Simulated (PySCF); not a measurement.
C$_{7}$H$_{5}$F$_{2}$ (SMILES [CH2]c1ccc(F)c(F)c1) (doublet)

```json
{"atom": "C", "x (Å)": "2.3271", "y (Å)": "0.0673", "z (Å)": "-0.0158"}
{"atom": "C", "x (Å)": "0.9508", "y (Å)": "0.0180", "z (Å)": "-0.0107"}
{"atom": "C", "x (Å)": "0.2458", "y (Å)": "-1.1786", "z (Å)": "-0.3303"}
{"atom": "C", "x (Å)": "-1.1235", "y (Å)": "-1.2249", "z (Å)": "-0.3232"}
{"atom": "C", "x (Å)": "-1.8562", "y (Å)": "-0.0864", "z (Å)": "0.0003"}
{"atom": "F", "x (Å)": "-3.1977", "y (Å)": "-0.1382", "z (Å)": "0.0045"}
{"atom": "C", "x (Å)": "-1.1936", "y (Å)": "1.1027", "z (Å)": "0.3187"}
{"atom": "F", "x (Å)": "-1.9100", "y (Å)": "2.1974", "z (Å)": "0.6319"}
{"atom": "C", "x (Å)": "0.1737", "y (Å)": "1.1659", "z (Å)": "0.3156"}
{"atom": "H", "x (Å)": "2.9130", "y (Å)": "-0.7993", "z (Å)": "-0.2603"}
{"atom": "H", "x (Å)": "2.8520", "y (Å)": "0.9728", "z (Å)": "0.2259"}
{"atom": "H", "x (Å)": "0.8142", "y (Å)": "-2.0607", "z (Å)": "-0.5803"}
{"atom": "H", "x (Å)": "-1.6582", "y (Å)": "-2.1307", "z (Å)": "-0.5636"}
{"atom": "H", "x (Å)": "0.6619", "y (Å)": "2.0943", "z (Å)": "0.5649"}
```

Geometry: GFN2-xTB.

The calculation used PySCF, UKS B3LYP, pcH-1 on C F H, non-relativistic, mean-field spin-orbit, GIAO.

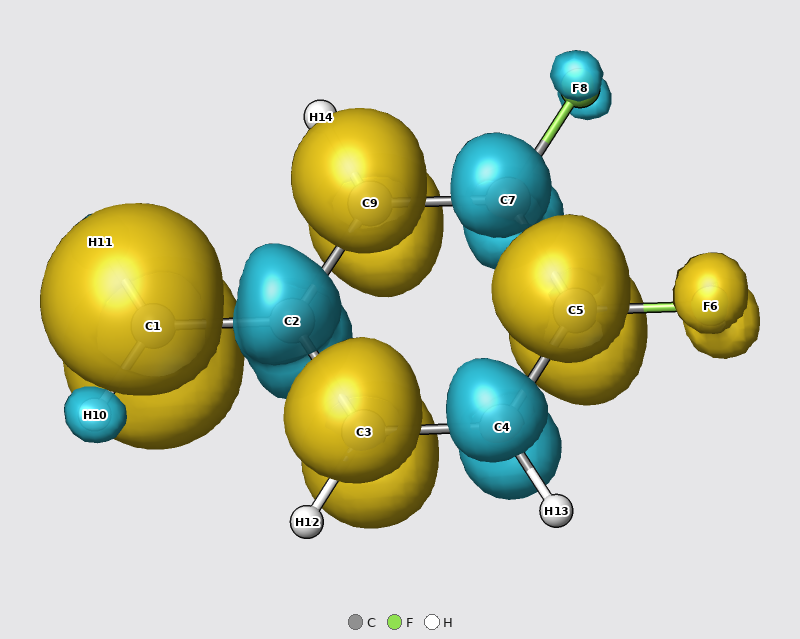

Figure 1. Isosurfaces of the spin density (α minus β) at +0.02 (yellow) and −0.02 e/Å³ (cyan), seen at a tilt.

Where is the unpaired spin?

The unpaired spin (1 electron) lies mostly on C1 (about 0.5), C5 (about 0.2), C3 (about 0.1) and C9 (about 0.1), in electrons by Hirshfeld's partition.

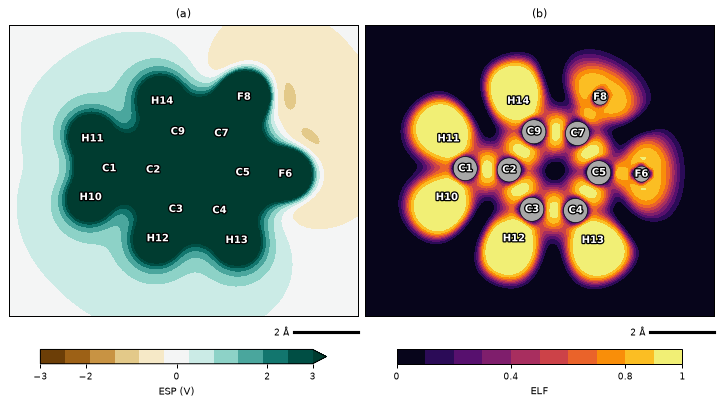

Figure 2. (a) electrostatic potential; (b) electron localisation function on the molecular plane. Grey discs cover the atomic cores in the ELF map.

Describe what can be read from this map.

The section cuts through C, F and H sites. C–F (1.34 Å): the ELF peaks at about 0.85 between the atoms; a shared but strongly polarised pair. C–C (1.37 Å): the ELF peaks at about 0.95 between the atoms: a covalent bond. C–H (1.07 Å): the ELF climbs to about 1 towards the hydrogen, as it does in any bond to H: an ordinary covalent bond to hydrogen. C–C (1.42 Å): the ELF peaks at about 0.95 between the atoms (a covalent bond). The ELF also peaks beside F6 and F8, away from the bonds: non-bonding electrons, paired or unpaired. In this plane, outside the dense part of the molecule, the potential is most negative (−0.9 V) near F8.

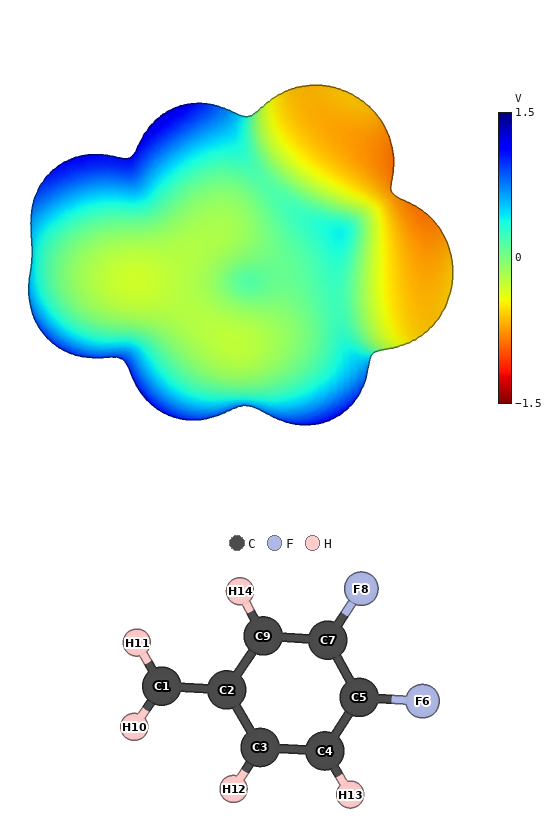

Figure 3. The molecular electrostatic potential painted on the density surface at 0.002 e/bohr³, seen at a tilt; the colour scale runs from red (negative) to blue (positive). The bare structure is drawn below in the same view.

Describe the electrostatic potential map.

The most negative region (about −0.8 V) lies over F6 and F8, the most positive (about +1.2 V) over H12, H13 and H14.

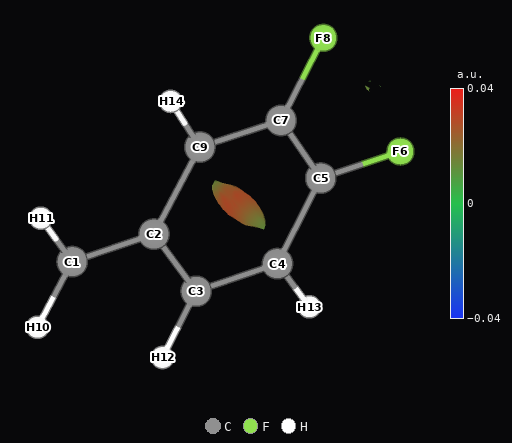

Figure 4. Non-covalent interaction (NCI) plot: the surface where the reduced density gradient is 0.6, for densities under 0.05 a.u., coloured by sign(λ₂)ρ; seen at a tilt.

Identify the weak interactions.

Inside the ring or cage of C2, C3, C4, C5, C7 and C9: steric crowding (red).

Time and hardware: the PySCF run behind this (14 atoms in its input) took 63 s of wall time on one thread of Arm Neoverse V2, with a peak memory of 1 GiB. The host was shared, so the time is rough.
